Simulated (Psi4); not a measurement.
**PbO (SMILES [O][Pb]): PBE/def2-SVP (Cholesky decomposition, core potential, cholesky tolerance 0.001, sweep point 6)**

Aim: the vertical ionisation energy of PbO at PBE/def2-SVP (Cholesky decomposition, core potential, cholesky tolerance 0.001, sweep point 6), from 2 runs. 

The calculation is run with Psi4 1.11.

### Step 1. The molecule

The species is PbO (2 atoms), meant as a singlet with charge 0. SMILES: `[O][Pb]`. The bond length is the measured one.

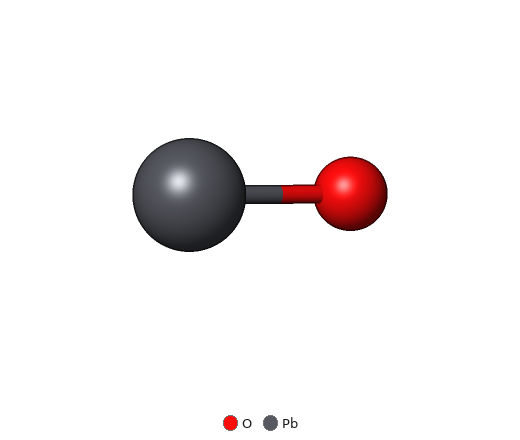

The structure, seen from a chosen angle (oxygen red, lead dark grey).

### Step 2. A single-point energy at PBE/def2-SVP (Cholesky decomposition, core potential, cholesky tolerance 0.001, sweep point 6)

File job.inp:

```
memory 1600 mb

molecule geom {
  O      0.000000     0.000000     0.000000
  Pb     0.000000     0.000000     1.921813
  symmetry c1
}

set basis def2-SVP
set puream true
set scf_type cd
set dft_radial_points 99
set dft_spherical_points 590
set cholesky_tolerance 0.001

energy("pbe")
print_variables()
```

On the command line:

```bash
$ psi4 -n 1 job.inp job.out
```

job.out:

```text
[...]
    !!!  WARNING: ECP capability is in beta. Please check occupations closely.  !!!
[...]
  Running in c1 symmetry.
[...]
  Nuclear repulsion =   48.462149583710804
[...]
  Multiplicity = 1
[...]
  Nalpha       = 15
  Nbeta        = 15
[...]
    Number of basis functions: 40
[...]
   @RKS iter   1:  -267.42833608041093   -1.06323e+00   2.62174e-02 ADIIS/DIIS
[...]
   @RKS iter  10:  -267.97226690349709   -1.95406e-08   6.43328e-07 DIIS
[...]
    Orbital Energies [Eh]
    ---------------------
    Doubly Occupied:
       1A    -18.719763     2A     -5.322514     3A     -3.198078
       4A     -3.198078     5A     -3.187938     6A     -0.838936
       7A     -0.784938     8A     -0.784938     9A     -0.776898
      10A     -0.776898    11A     -0.706618    12A     -0.429123
      13A     -0.224484    14A     -0.224484    15A     -0.219983
[...]
  @RKS Final Energy:  -267.97226690349709
   => Energetics <=
    Nuclear Repulsion Energy =             48.4621495837108043
    One-Electron Energy =                -536.8114663777116675
    Two-Electron Energy =                 244.9263617309698020
    DFT Exchange-Correlation Energy =     -24.5493118404660287
    Empirical Dispersion Energy =           0.0000000000000000
    VV10 Nonlocal Energy =                  0.0000000000000000
    Total Energy =                       -267.9722669034970863
[...]
 Multipole Moments:
 ------------------------------------------------------------------------------------
     Multipole            Electronic (a.u.)      Nuclear  (a.u.)        Total (a.u.)
 ------------------------------------------------------------------------------------
 L = 1.  Multiply by 2.5417464519 to convert [e a0] to [Debye]
 Dipole X            :          0.0000000            0.0000000            0.0000000
 Dipole Y            :         -0.0000000            0.0000000           -0.0000000
 Dipole Z            :         22.7568196          -21.2728729            1.4839466
 Magnitude           :                                                    1.4839466
[...]
```

Run time: 2.4 s. Hardware: 1 thread of AMD EPYC 9R45 (Zen 5), shared host; peak memory 0.32 GiB.

### Step 3. The doublet cation, same level

File job.dat:

```
memory 1600 MB

molecule geom {
  1 2
  O      0.000000     0.000000     0.000000
  Pb     0.000000     0.000000     1.921813
  symmetry c1
}

set basis def2-SVP
set reference uks
set puream true
set scf_type cd
set dft_radial_points 99
set dft_spherical_points 590
set cholesky_tolerance 0.001
set maxiter 150

e_tot = energy("pbe")
print_variables()
```

On the command line:

```bash
$ psi4 -n 1 job.dat job.out
```

job.out:

```text
[...]
    !!!  WARNING: ECP capability is in beta. Please check occupations closely.  !!!
[...]
  Running in c1 symmetry.
[...]
  Nuclear repulsion =   48.462149583710804
[...]
  Multiplicity = 2
[...]
  Nalpha       = 15
  Nbeta        = 14
[...]
    Number of basis functions: 40
[...]
   @UKS iter   1:  -267.38417891146827   -1.01907e+00   1.72211e-02 ADIIS/DIIS
[...]
   @UKS iter  11:  -267.62308607293068   -1.24709e-09   1.92493e-07 DIIS
[...]
   @S^2 Observed:                7.579061362E-01
[...]
    Orbital Energies [Eh]
    ---------------------
    Alpha Occupied:
       1A    -19.041541     2A     -5.625707     3A     -3.498491
       4A     -3.498021     5A     -3.498021     6A     -1.157870
       7A     -1.082076     8A     -1.082076     9A     -1.080545
      10A     -1.080545    11A     -1.019440    12A     -0.726584
      13A     -0.556324    14A     -0.514276    15A     -0.514276
    Alpha Virtual:
      16A     -0.351678    17A     -0.351678    18A     -0.246285
      19A     -0.077549    20A     -0.005849    21A     -0.005849
      22A      0.025121    23A      0.044761    24A      0.044761
      25A      0.081954    26A      0.081954    27A      0.171933
[...]
  @UKS Final Energy:  -267.62308607293068
   => Energetics <=
    Nuclear Repulsion Energy =             48.4621495837108043
    One-Electron Energy =                -527.8289639462736886
    Two-Electron Energy =                 236.0303123519701956
    DFT Exchange-Correlation Energy =     -24.2865840623379867
    Empirical Dispersion Energy =           0.0000000000000000
    VV10 Nonlocal Energy =                  0.0000000000000000
    Total Energy =                       -267.6230860729306755
[...]
 Multipole Moments:
 ------------------------------------------------------------------------------------
     Multipole            Electronic (a.u.)      Nuclear  (a.u.)        Total (a.u.)
 ------------------------------------------------------------------------------------
 L = 1.  Multiply by 2.5417464519 to convert [e a0] to [Debye]
 Dipole X            :          0.0001521            0.0000000            0.0001521
 Dipole Y            :         -0.0002206            0.0000000           -0.0002206
 Dipole Z            :         22.3924165          -21.2728729            1.1195436
 Magnitude           :                                                    1.1195436
[...]
```

Run time: 3 s. Hardware: 1 thread of AMD EPYC 9R45 (Zen 5), shared host; peak memory 0.32 GiB.

### Step 4. What came out

At PBE/def2-SVP (Cholesky decomposition, core potential, cholesky tolerance 0.001, sweep point 6):

| quantity | value |
| --- | --- |
| singlet PbO: total energy | -267.97227 Eh |
| singlet PbO: dipole moment | 3.77 D |
| singlet PbO: HOMO energy | -5.99 eV |
| singlet PbO: LUMO energy | -2.71 eV |
| singlet PbO: HOMO–LUMO gap | 3.28 eV |
| doublet cation: total energy | -267.62309 Eh |
| doublet cation: HOMO energy (highest over α and β) | -13.45 eV |
| doublet cation: LUMO energy (lowest over α and β) | -13.01 eV |
| doublet cation: ⟨S²⟩ | 0.758 |
| vertical ionisation energy (to the doublet cation) | 9.502 eV |

**Reading.** Removing an electron at fixed nuclei costs 9.50 eV (219 kcal/mol). −ε(HOMO) before ionisation, 5.99 eV, is 3.52 eV below this ionisation energy.
